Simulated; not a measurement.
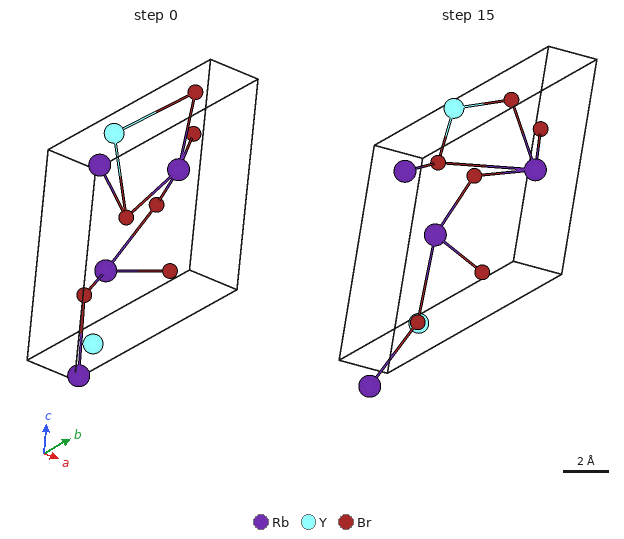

The structure of a crystal of Rb$_{3}$YBr$_{6}$ (built on the Pr3NF6-1 type type) before (left) and after (right) a relaxation, at one scale.

Style: ball-and-stick. Shown: the cell of the calculation, slightly off an axis.

Theory: DFT, PBEsol, plane waves, PAW.

Input
```yaml
crystal:
  lattice:
    - [5.76600166, 0.0, 0.0]
    - [0.04963444, 8.56727528, 0.0]
    - [2.55582779, 4.18425063, 8.99208553]
  atoms:
    - { symbol: Rb, position: [0.958818, 0.037258, 0.000417] }
    - { symbol: Rb, position: [0.339, 0.345305, 0.30847] }
    - { symbol: Rb, position: [0.679705, 0.644128, 0.692477] }
    - { symbol: "Y", position: [0.445121, 0.2761, 0.000778] }
    - { symbol: Br, position: [0.807097, 0.070047, 0.354998] }
    - { symbol: Br, position: [0.297534, 0.647079, 0.488613] }
    - { symbol: Br, position: [0.873762, 0.591571, 0.252136] }
    - { symbol: Br, position: [0.504214, 0.760255, 0.994365] }
    - { symbol: Br, position: [0.87425, 0.27137, 0.64338] }
    - { symbol: Br, position: [0.168499, 0.882887, 0.712366] }
kpoints:
  mp_grid: { grid: [4, 4, 2] }
hamiltonian:
  xc: pbesol
scf:
  occupations: { method: fermi_dirac, width: 0.03 }
relax:
  f_tol: 0.01
  cell: {}
  max_steps: 120
output:
  write_density: true
  write_potential: true
  elf: true
  volumetric_format: npy
```

Launched with:
```bash
dft run input.yaml --threads 4 --pin off --max-ram 4608MiB --backend cpu --events-out ev --progress --plain --runs-dir out
```

### Summarise the run.

The run was cut off at its time limit before the relaxation converged, so the last structure is only a point on the way. After 15 geometry steps the energy has fallen by 1196 meV per atom. The largest force component goes from 1.4 to 0.5 eV/Å. Pressure: −2.00 GPa at the start and −0.23 GPa at the end. The largest move relative to the cell is that of Br9, 2.11 Å roughly along [−3 0 2]. Largest moves by element: Br 2.11 Å, Rb 1.52 Å, Y 1.00 Å. The drawn cell changes as follows: a 5.766 → 5.396 Å (−6.4 %), b 8.567 → 9.135 Å (+6.6 %), c 10.242 → 10.509 Å (+2.6 %), α 65.8° → 60.7°, β 75.5° → 72.0°, γ 89.7° → 84.3°; the volume changes by −3.4 %. Among the contacts that change: Y4–Br7 5.114 → 3.187 Å, Rb2–Br5 3.692 → 5.617 Å, Rb1–Y4 3.590 → 5.257 Å, Y4–Br8 4.136 → 2.619 Å. New bonds form, among them: Rb1–Br9 (5.45 → 4.05 Å), Y4–Br5 (4.37 → 3.29 Å), Y4–Br7 (5.11 → 3.19 Å). Bonds break, among them: Rb2–Br5 (3.69 → 5.62 Å), Rb2–Br9 (3.61 → 4.75 Å). Bond angles that change, for instance: Br5–Rb1–Br9 136.7° → 61.1°, Br5–Rb3–Br8 103.7° → 150.1°, Br8–Rb1–Br9 112.8° → 156.3°. The space group stays P1 (No. 1).

Cost: the PBEsol relaxation behind this (10 atoms in its input) was stopped at its time limit after 5.7 min of wall time on 4 threads of Intel Xeon at 2.5 GHz (Skylake/Cascade Lake), with a peak memory of 0.99 GiB. The host was shared, and the program was a development build.
